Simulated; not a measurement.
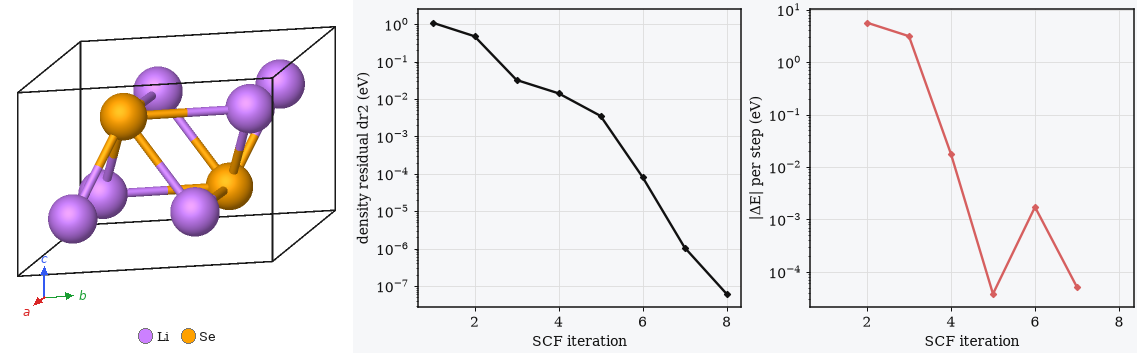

Beside the plot: the structure in its conventional cell.

The plot shows the SCF iterations of a calculation: density residual dr2, step-to-step change of the Harris–Foulkes energy. Energy differences below 3 × 10⁻⁶ eV aren't drawn.

Li3Se (8 atoms in the cell), run with an electronic-structure code.

```
crystal:
  lattice:
    - [5.9446523588, 0.0, 0.0]
    - [-2.9723261794, 5.1482199594, 0.0]
    - [0.0, 0.0, 4.1937731486]
  atoms:
    - { symbol: Li, position: [0.826557982, 0.6531159641, 0.25] }
    - { symbol: Li, position: [0.173442018, 0.826557982, 0.75] }
    - { symbol: Li, position: [0.3468840359, 0.173442018, 0.25] }
    - { symbol: Li, position: [0.173442018, 0.3468840359, 0.75] }
    - { symbol: Li, position: [0.826557982, 0.173442018, 0.25] }
    - { symbol: Li, position: [0.6531159641, 0.826557982, 0.75] }
    - { symbol: Se, position: [0.3333333333, 0.6666666667, 0.25] }
    - { symbol: Se, position: [0.6666666667, 0.3333333333, 0.75] }
basis:
  ecutwfc: 420
kpoints:
  mp_grid: { grid: [6, 6, 10] }
hamiltonian:
  xc: pbe
  hubbard: { sites: [{ species: Se, l: p, u_eff: 20.0 }] }
scf:
  occupations: { method: gaussian, width: 0.1 }
  max_iter: 50
output:
  forces: true
  eigenvalues: true
  stress: true
```

Launched with:
```bash
dft run input.yaml --threads 1 --pin off --max-ram 2560MiB --backend cpu --events-out ev --progress --plain --runs-dir out
```

### Was self-consistency reached?

The run converged; it took 8 iterations. The residual falls at every step.

### Read the residual at the first and at the last step drawn.

It starts near 1 and ends near 6 × 10⁻⁸ eV.

### Is anything amiss with this input?

The input holds a fault (an enormous or negative U). The SCF closed all the same, which doesn't make the results meaningful for the real system.

Time and hardware: the run behind this (8 atoms in its input) needed 11 s on one thread of AMD EPYC 7B13 (Zen 3), with a peak memory of 0.56 GiB. The host was shared, and the program was a development build.
